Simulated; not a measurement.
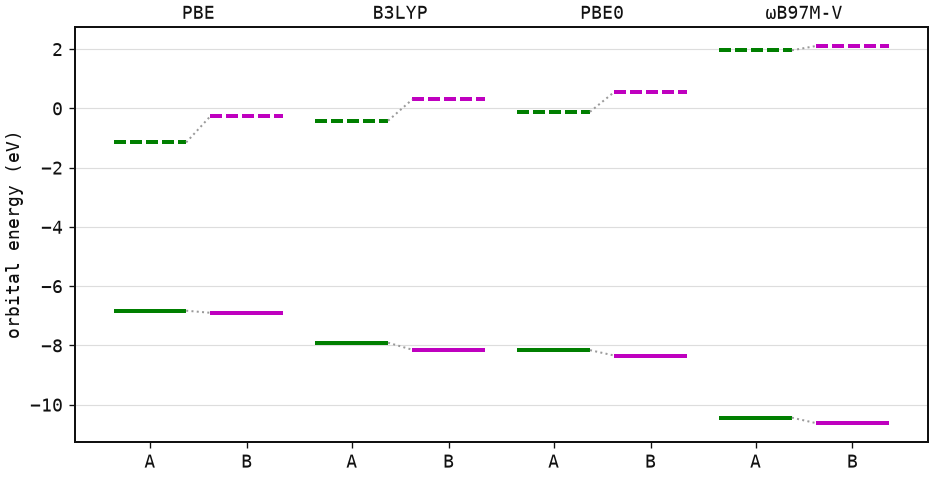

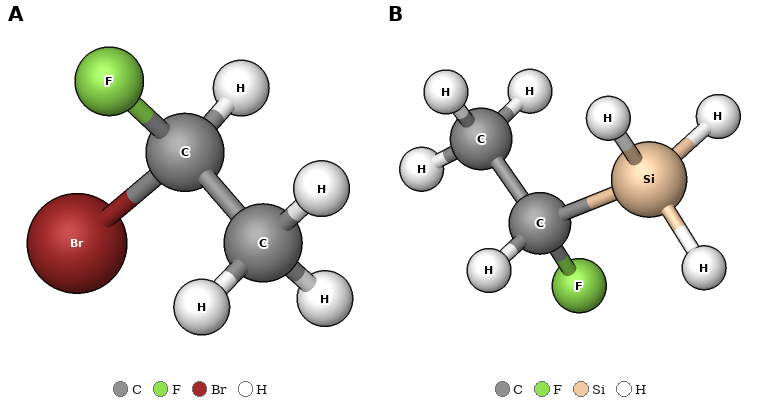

One change: A, C₂H₄BrF (SMILES C[C@H](F)Br), becomes B, C₂H₇FSi (SMILES C[C@@H](F)[SiH3]). Br on C is replaced by SiH₃. HOMO (solid) and LUMO (dashed) computed in def2-TZVPP at PBE0-D4/def2-TZVP geometries, both minima by their frequencies, gas phase. Empty levels above zero depend strongly on the basis.

Q: What does the change do to HOMO and LUMO?

A: PBE: the HOMO falls by 0.07 eV, the LUMO rises by 0.89 eV, and the separation goes from 5.68 to 6.64 eV. B3LYP: the HOMO falls by 0.24 eV, the LUMO rises by 0.72 eV, and the separation goes from 7.49 to 8.45 eV. PBE0: the HOMO falls by 0.18 eV, the LUMO rises by 0.67 eV, and the separation goes from 8.04 to 8.89 eV. ωB97M-V: the HOMO falls by 0.19 eV, the LUMO rises by 0.15 eV, and the separation goes from 12.40 to 12.73 eV.

Q: Do the functionals agree on the effect?

A: They agree on the direction for both levels; the HOMO shift lies between −0.24 and −0.07 eV and the LUMO shift between 0.15 and 0.89 eV, while the separations themselves differ by up to 6.7 eV between functionals.
